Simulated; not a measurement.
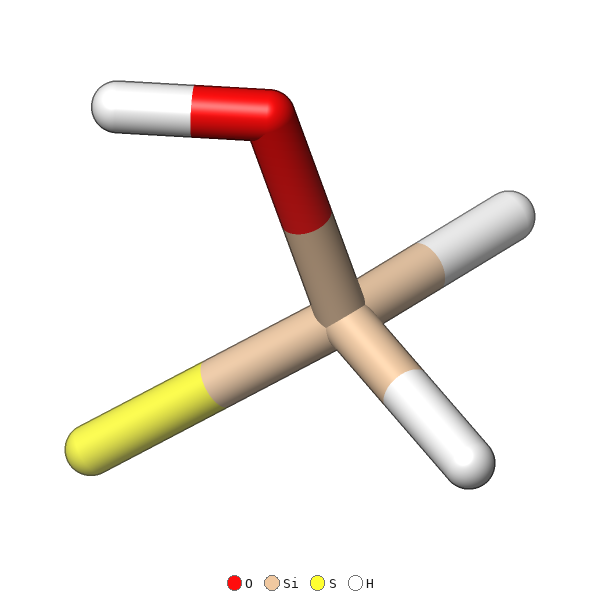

Stick drawing of a structure.

The species has charge −1 and is a spin singlet. The computed structure is the end point of a PBE-D4/def2-SVPD optimisation. No frequency run is at hand to confirm it as a minimum.

Question: Give the formula.

Answer: H3OSSi(-), 6 atoms: 3 hydrogen, 1 oxygen, 1 sulfur and 1 silicon.

Question: Count the bonded pairs by element.

Answer: 2 Si–H, 1 O–Si, 1 S–Si, 1 O–H. Sticks follow a distance rule.

Time and hardware: the run behind this (6 atoms in its input) needed 11 s of wall time on 2 threads of Arm Neoverse V2. The host was shared with other jobs. The program was a development build.
